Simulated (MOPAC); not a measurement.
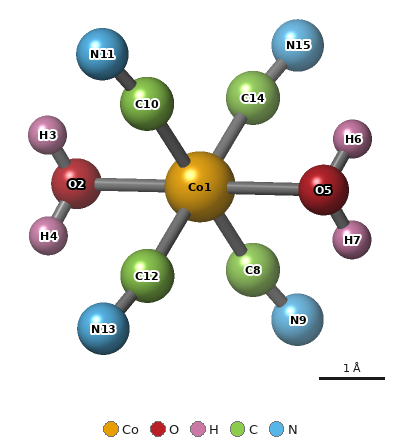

The input geometry (ball-and-stick view, seen on its broad side; atoms are numbered from 1 in the order of the input). Sticks mark near contacts. Bond lengths as drawn: Co–O 2.21 Å, C–Co 1.88 Å, C–N 1.15 to 1.16 Å and H–O 0.97 Å.

**Property calculation, with input and output: C4H4CoN4O2 (charge −1)**

System: C4H4CoN4O2, charge −1, SMILES N#[C][Co-](<-[OH2])(<-[OH2])([C]#N)([C]#N)[C]#N.
Method: PM6-ORG, closed shell, dispersion built in, COSMO solvent thf (MOPAC 23.2.5).

The geometry comes from this level: GFN2-xTB.

Input file (c4h4con4o2.mop)
```
CHARGE=-1 EPS=7.43 DISP 1SCF MULLIK PM6-ORG AUX(PRECISION=6) T=10M THREADS=1
C4H4CoN4O2 properties

Co   0.000000  1    0.000000  1    0.000000  1     0   0   0
O    2.213677  1    0.000000  1    0.000000  1     1   0   0
H    0.968460  1  101.443793  1    0.000000  1     2   1   0
H    0.968137  1  101.748345  1  249.499256  1     2   1   3
O    4.716482  1    9.897958  1  179.953648  1     3   1   2
H    0.968024  1  101.476652  1  127.835494  1     5   1   2
H    0.967840  1  101.593102  1   17.418062  1     5   1   2
C    1.876890  1   95.226645  1  188.716238  1     1   2   3
N    1.154893  1  167.876155  1  181.952284  1     8   1   2
C    1.876715  1   84.713318  1    8.770083  1     1   2   3
N    1.155088  1  167.818248  1  358.230802  1    10   1   2
C    1.876959  1   84.810638  1   99.394731  1     1   2   3
N    1.155004  1  168.310019  1    3.036756  1    12   1   2
C    1.876874  1   95.293469  1  279.367392  1     1   2   3
N    1.155016  1  167.809022  1  178.300095  1    14   1   2
```

File mol.xyz
```
15
C4H4CoN4O2 properties
Co    -0.002700    -0.002270     0.000790
O     -0.037930     0.142610     2.209440
H     -0.982580     0.035410     2.393990
H      0.176890     1.076210     2.349200
O      0.034310    -0.146270    -2.207980
H     -0.149280    -1.087120    -2.342760
H      0.973700    -0.008940    -2.396130
C      1.868220    -0.060700    -0.136900
N      2.975750    -0.102850    -0.461520
C     -1.873250     0.058030     0.140310
N     -2.980250     0.102090     0.467170
C      0.066010     1.872810     0.049040
N      0.115290     2.996420     0.311920
C     -0.070450    -1.877210    -0.050850
N     -0.113720    -2.998210    -0.325710
```

Machine: 1 thread of Arm Neoverse N1, 98 GiB of memory available, shared host.

Command:
```bash
obabel mol.xyz -omopin -xk "CHARGE=-1 EPS=7.43 DISP 1SCF MULLIK PM6-ORG AUX(PRECISION=6) T=10M THREADS=1" -O c4h4con4o2.mop
mopac c4h4con4o2.mop
```

Log
```
MOPAC v23.2.5
PM6-ORG CALCULATION RESULTS

 *  PM6-ORG    - The PM6-ORG Hamiltonian to be used
 *
 *
 *
 *                 CHARGE ON SYSTEM = -1
 *
 *
 *
 *  EPS=7.43   - USE COSMO IMPLICIT SOLVATION MODEL
 *  1SCF       - DO 1 SCF AND THEN STOP
 *  THREADS=1  - MULTI-THREADING NOT USED
 *  AUX        - OUTPUT AUXILIARY INFORMATION
 *  DISP       - PRINT DISPERSION AND HYDROGEN BOND ENERGIES
 *  MULLIK     - THE MULLIKEN ANALYSIS TO BE PERFORMED
CHARGE=-1 EPS=7.43 DISP 1SCF MULLIK PM6-ORG AUX(PRECISION=6) T=10M THREADS=1
 C4H4CoN4O2 properties

  ATOM    CHEMICAL      BOND LENGTH      BOND ANGLE     TWIST ANGLE
 NUMBER    SYMBOL       (ANGSTROMS)      (DEGREES)       (DEGREES)
   (I)                     NA:I           NB:NA:I       NC:NB:NA:I       NA    NB    NC
     1      Co          0.00000000  *    0.0000000  *    0.0000000  *     0     0     0
     2       O          2.21367700  *    0.0000000  *    0.0000000  *     1     0     0
     3       H          0.96846000  *  101.4437930  *    0.0000000  *     2     1     0
     4       H          0.96813700  *  101.7483450  * -110.5007440  *     2     1     3
     5       O          4.71648200  *    9.8979580  *  179.9536480  *     3     1     2
     6       H          0.96802400  *  101.4766520  *  127.8354940  *     5     1     2
     7       H          0.96784000  *  101.5931020  *   17.4180620  *     5     1     2
     8       C          1.87689000  *   95.2266450  * -171.2837620  *     1     2     3
     9       N          1.15489300  *  167.8761550  * -178.0477160  *     8     1     2
    10       C          1.87671500  *   84.7133180  *    8.7700830  *     1     2     3
    11       N          1.15508800  *  167.8182480  *   -1.7691980  *    10     1     2
    12       C          1.87695900  *   84.8106380  *   99.3947310  *     1     2     3
    13       N          1.15500400  *  168.3100190  *    3.0367560  *    12     1     2
    14       C          1.87687400  *   95.2934690  *  -80.6326080  *     1     2     3
    15       N          1.15501600  *  167.8090220  *  178.3000950  *    14     1     2

          CARTESIAN COORDINATES

    NO.       ATOM           X           Y           Z

     1        Co          0.0000      0.0000      0.0000
     2         O          2.2137      0.0000      0.0000
     3         H          2.4058      0.9492      0.0000
     4         H          2.4108     -0.3320     -0.8878
     5         O         -2.2138     -0.0019     -0.0007
     6         H         -2.4069      0.3000      0.8986
     7         H         -2.4075     -0.9496     -0.0314
     8         C         -0.1710     -1.8475      0.2832
     9         N         -0.5152     -2.9384      0.4421
    10         C          0.1729      1.8469     -0.2849
    11         N          0.5195      2.9370     -0.4455
    12         C          0.1698     -0.3051     -1.8442
    13         N          0.5048     -0.4978     -2.9326
    14         C         -0.1732      0.3042      1.8439
    15         N         -0.5201      0.4906      2.9297

           Empirical Formula: C4 H4 N4 O2 Co  =    15 atoms

      MOLECULAR POINT GROUP   :   C2h

      RHF CALCULATION, NO. OF DOUBLY OCCUPIED LEVELS = 31

 -------------------------------------------------------------------------------
 CHARGE=-1 EPS=7.43 DISP 1SCF MULLIK PM6-ORG AUX(PRECISION=6) T=10M THREADS=1
 C4H4CoN4O2 properties

     1SCF WAS SPECIFIED, SO BFGS WAS NOT USED
     SCF FIELD WAS ACHIEVED

                              PM6-ORG CALCULATION

          FINAL HEAT OF FORMATION =        -19.04277 KCAL/MOL =     -79.67496 KJ/MOL

          TOTAL ENERGY            =     -46477.78369 KCAL/MOL = ELECTRONIC ENERGY + CORE-CORE REPULSION + SOLVATION ENERGY
          ENERGY OF ATOMS         =      46481.09204 KCAL/MOL
                              SUM =          3.30835 KCAL/MOL
          DISPERSION ENERGY       =        -26.25871 KCAL/MOL
          H-BOND ENERGY           =         -4.72055 KCAL/MOL
          H - H CORRECTION ENERGY =          8.62813 KCAL/MOL
                              SUM =        -19.04277 KCAL/MOL = FINAL HEAT OF FORMATION

          No. OF HYDROGEN BONDS   =          2       (H-bond Energy < -1.0 Kcal/mol)
          VAN DER WAALS AREA      =        192.06 SQUARE ANGSTROMS

          TOTAL ENERGY            =      -2015.46746 EV
          ELECTRONIC ENERGY       =      -2921.69394 EV
          CORE-CORE REPULSION     =        906.22648 EV

          DIELECTRIC ENERGY       =         -2.66747 EV
          COSMO AREA              =        192.06 SQUARE ANGSTROMS
          COSMO VOLUME            =        199.40 CUBIC ANGSTROMS

          IONIZATION POTENTIAL    =          7.672530 EV
          HOMO LUMO ENERGIES (EV) =         -7.673 -4.013
          NO. OF FILLED LEVELS    =         31
          MOLECULAR WEIGHT        =        199.0344         POINT GROUP:  C2h

          MOLECULAR DIMENSIONS (Angstroms)

            Atom       Atom       Distance
            N    15    N    13     6.03279
            N    11    N     9     6.03098
            H     4    H     7     4.42413

          SCF CALCULATIONS        =          2

          WALL-CLOCK TIME         =      0.039 SECONDS
          COMPUTATION TIME        =      0.039 SECONDS

  ATOM    CHEMICAL      BOND LENGTH      BOND ANGLE     TWIST ANGLE
 NUMBER    SYMBOL       (ANGSTROMS)      (DEGREES)       (DEGREES)
   (I)                     NA:I           NB:NA:I       NC:NB:NA:I       NA    NB    NC
     1      Co          0.00000000  *    0.0000000  *    0.0000000  *     0     0     0
     2       O          2.21367700  *    0.0000000  *    0.0000000  *     1     0     0
     3       H          0.96846000  *  101.4437930  *    0.0000000  *     2     1     0
     4       H          0.96813700  *  101.7483450  * -110.5007440  *     2     1     3
     5       O          4.71648200  *    9.8979580  *  179.9536480  *     3     1     2
     6       H          0.96802400  *  101.4766520  *  127.8354940  *     5     1     2
     7       H          0.96784000  *  101.5931020  *   17.4180620  *     5     1     2
     8       C          1.87689000  *   95.2266450  * -171.2837620  *     1     2     3
     9       N          1.15489300  *  167.8761550  * -178.0477160  *     8     1     2
    10       C          1.87671500  *   84.7133180  *    8.7700830  *     1     2     3
    11       N          1.15508800  *  167.8182480  *   -1.7691980  *    10     1     2
    12       C          1.87695900  *   84.8106380  *   99.3947310  *     1     2     3
    13       N          1.15500400  *  168.3100190  *    3.0367560  *    12     1     2
    14       C          1.87687400  *   95.2934690  *  -80.6326080  *     1     2     3
    15       N          1.15501600  *  167.8090220  *  178.3000950  *    14     1     2

                             CARTESIAN COORDINATES

   1   Co        0.000000000     0.000000000     0.000000000
   2    O        2.213677000     0.000000000     0.000000000
   3    H        2.405825793     0.949206834     0.000000000
   4    H        2.410802735    -0.331957641    -0.887825895
   5    O       -2.213767625    -0.001876065    -0.000655880
   6    H       -2.406896336     0.300008276     0.898586918
   7    H       -2.407452535    -0.949640952    -0.031350196
   8    C       -0.170976607    -1.847500044     0.283243111
   9    N       -0.515244097    -2.938377446     0.442127444
  10    C        0.172918898     1.846882750    -0.284925174
  11    N        0.519537890     2.936976557    -0.445483740
  12    C        0.169766577    -0.305130032    -1.844193607
  13    N        0.504803041    -0.497781145    -2.932619239
  14    C       -0.173154927     0.304185544     1.843948084
  15    N       -0.520069022     0.490635923     2.929742184

           Empirical Formula: C4 H4 N4 O2 Co  =    15 atoms

      MOLECULAR POINT GROUP   :   C2h

                  EIGENVALUES
 -42.94162 -42.36893 -36.51871 -36.45203 -36.37197 -36.32533 -19.94628 -19.81556
 -19.66553 -16.78755 -16.23252 -15.98605 -14.99062 -14.94408 -14.92072 -13.73686
 -13.62965 -12.57504 -12.41681 -12.31990 -12.13393 -12.09730 -12.04890 -11.83941
 -11.53782 -11.38438  -9.56652  -9.54203  -7.96385  -7.93384  -7.67253  -4.01273
  -0.26309  -0.13511   1.66102   2.40447   2.41802   2.44244   2.53370   2.56406
   2.69604   2.74452   2.86082   2.94784   5.06894   5.07761   6.31630   6.34100
   6.38605   6.53939  39.31332  39.47581  40.19787

              NET ATOMIC CHARGES AND DIPOLE CONTRIBUTIONS

  ATOM NO.   TYPE          CHARGE      No. of ELECS.   s-Pop       p-Pop       d-Pop
    1         Co           0.670640        8.3294     0.98009     0.09318     7.25609
    2          O          -0.448367        6.4484     1.84621     4.60216
    3          H           0.353526        0.6465     0.64647
    4          H           0.352648        0.6474     0.64735
    5          O          -0.447139        6.4471     1.84624     4.60090
    6          H           0.352948        0.6471     0.64705
    7          H           0.352259        0.6477     0.64774
    8          C          -0.028051        4.0281     1.31198     2.71607
    9          N          -0.523777        5.5238     1.87398     3.64980
   10          C          -0.026926        4.0269     1.31183     2.71509
   11          N          -0.524033        5.5240     1.87405     3.64998
   12          C          -0.015756        4.0158     1.30893     2.70683
   13          N          -0.526130        5.5261     1.87410     3.65203
   14          C          -0.015490        4.0155     1.30924     2.70625
   15          N          -0.526353        5.5264     1.87411     3.65225
 DIPOLE           X         Y         Z       TOTAL
 POINT-CHG.     0.026    -0.021    -0.021     0.040
 HYBRID        -0.002    -0.012    -0.006     0.014
 SUM            0.024    -0.034    -0.028     0.050

          ATOMIC ORBITAL ELECTRON POPULATIONS

     Atom    s        px        py        pz      x^2-y^2     xz        z^2       yz        xy
    1 Co   0.98009   0.02331   0.03504   0.03482   0.69179   1.92492   0.94990   1.76371   1.92577
    2  O   1.84621   1.70393   1.41305   1.48518
    3  H   0.64647
    4  H   0.64735
    5  O   1.84624   1.70412   1.41864   1.47813
    6  H   0.64705
    7  H   0.64774
    8  C   1.31198   0.86467   1.01408   0.83733
    9  N   1.87398   1.17509   1.26184   1.21287
   10  C   1.31183   0.86452   1.01332   0.83725
   11  N   1.87405   1.17523   1.26164   1.21311
   12  C   1.30893   0.86258   0.83725   1.00700
   13  N   1.87410   1.17618   1.21455   1.26130
   14  C   1.30924   0.86313   0.83675   1.00637
   15  N   1.87411   1.17609   1.21484   1.26133

           MULLIKEN POPULATION ANALYSIS

        MULLIKEN POPULATIONS AND CHARGES

      NO.  ATOM   POPULATION      CHARGE
        1   Co     7.214085      1.785915
        2    O     6.547644     -0.547644
        3    H     0.623483      0.376517
        4    H     0.624191      0.375809
        5    O     6.546318     -0.546318
        6    H     0.624033      0.375967
        7    H     0.624766      0.375234
        8    C     4.126745     -0.126745
        9    N     5.680477     -0.680477
       10    C     4.125598     -0.125598
       11    N     5.680629     -0.680629
       12    C     4.108117     -0.108117
       13    N     5.682887     -0.682887
       14    C     4.107912     -0.107912
       15    N     5.683117     -0.683117

 *                    *
 * JOB ENDED NORMALLY *
 *                    *

 TOTAL JOB TIME:             0.05 SECONDS

 == MOPAC DONE ==
```

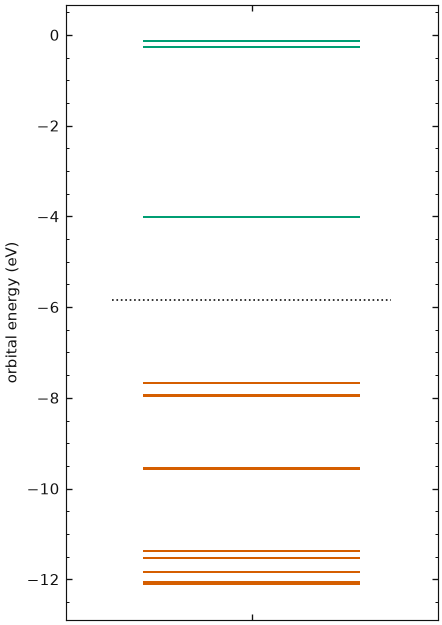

Orbital energies near the frontier; the dotted line parts filled from empty levels, and levels within 0.02 eV of each other stand side by side. Highest filled −7.67 eV, lowest empty −4.01 eV, 3.66 eV apart.

Summary

| quantity | value |
| --- | --- |
| outcome | converged |
| total energy | −74.067063 hartree |
| dispersion energy | −0.041846 hartree |
| heat of formation | −19.04 kcal/mol |
| basis functions | 53 |
| HOMO | −7.67 eV |
| LUMO | −4.01 eV |
| peak memory | 0.074 GiB |

Notes

MOPAC's energies along a path are heats of formation.
